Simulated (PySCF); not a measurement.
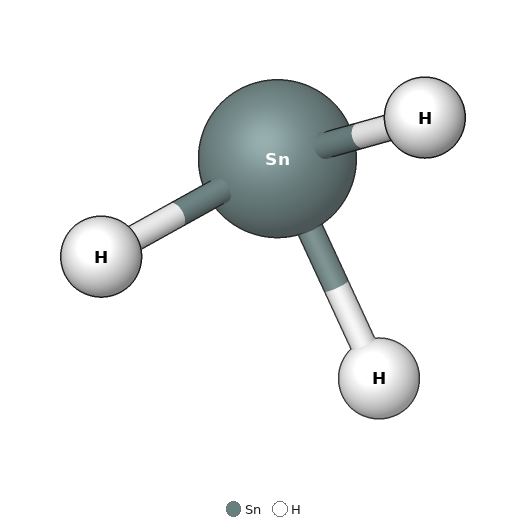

Ball-and-stick drawing of a structure.

Charge −1, singlet. The geometry was computed by an optimisation with PBE0/def2-TZVPD with core potentials.

What does the picture show?

Formula SnH₃⁻. The point group is C3v. Coordination: 1 Sn trigonal pyramidal.

The parts below concern this one geometry. Atoms keep their numbers from picture to picture.

**Electronic properties**

Level of theory: RKS-based PBE0, Sn def2-TZVPD with ECP28, H def2-TZVPD; scalar-relativistic core potentials; density fitting (PySCF 2.14.0).

Estimate the harmonic zero-point energy.

Answer. 41.6 kJ/mol.

Give the mean static polarisability at this level.

Answer. 90.2 bohr³.

What is the ideal-gas entropy at 298 K (rigid rotor, harmonic)?

Answer. 235.0 J/(mol K).

What is the HOMO energy (Kohn–Sham orbital)?

Answer. −0.37 eV.

**Charges**

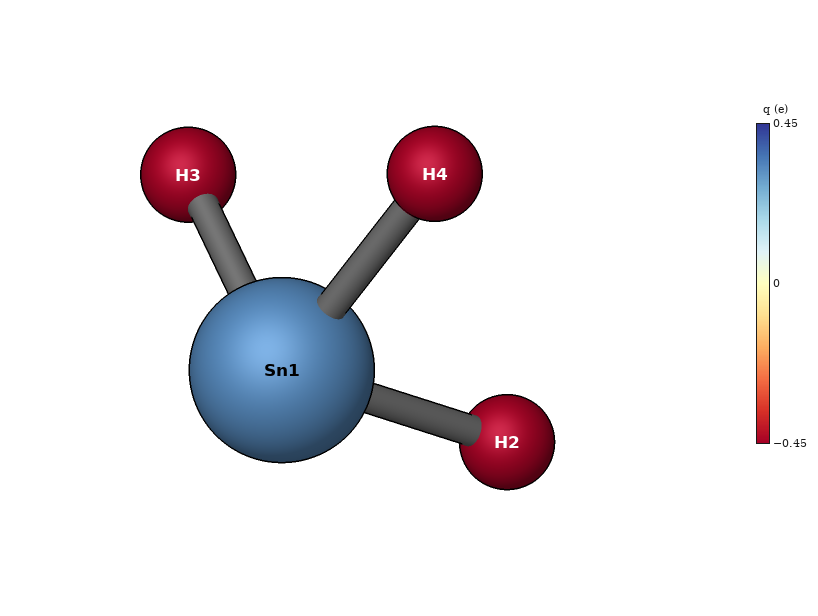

Atoms are coloured by their atomic polar tensor charges. Level of theory: RKS-based PBE0, Sn def2-TZVPD with ECP28, H def2-TZVPD; scalar-relativistic core potentials; density fitting (PySCF 2.14.0).

Give the atomic polar tensor charges atom by atom.

```csv
atom,value (e)
Sn1,0.32
H2,−0.44
H3,−0.44
H4,−0.44
```

**Thermal motion**

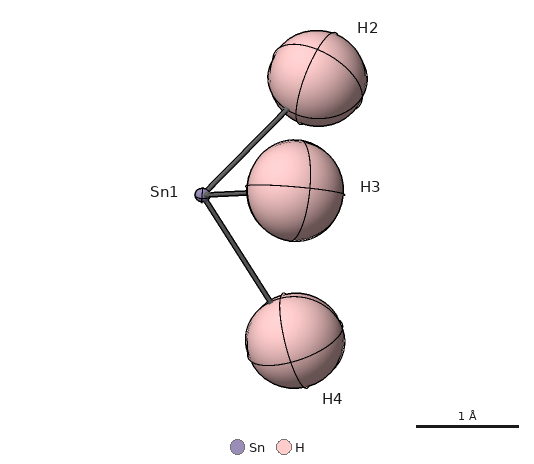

Displacement ellipsoids at the 50 % level, enlarged 3 times, from the internal vibrations of the free molecule (harmonic, no overall translation or rotation; no half-axis is drawn under 0.075 Å). Vibrations computed with RKS-based PBE0, Sn def2-TZVPD with ECP28, H def2-TZVPD; scalar-relativistic core potentials; density fitting (PySCF 2.14.0). Temperature: 0 K (zero-point motion alone).

Which atom has the largest mean-square displacement?

Answer. H2, H3, H4, with U_eq = 0.0110 Å².

List U_eq and the three principal root-mean-square amplitudes for each kind of atom.

| atom | U_eq (Å²) | rms amplitudes (Å) |
| --- | --- | --- |
| Sn1 | < 0.00001 | 0.001, 0.001, 0.002 |
| H2, H3, H4 | 0.0110 | 0.102, 0.105, 0.107 |

The PySCF run behind this (4 atoms in its input) took 14 s of wall time on 2 threads of Arm Neoverse V1. The host was shared with other jobs.
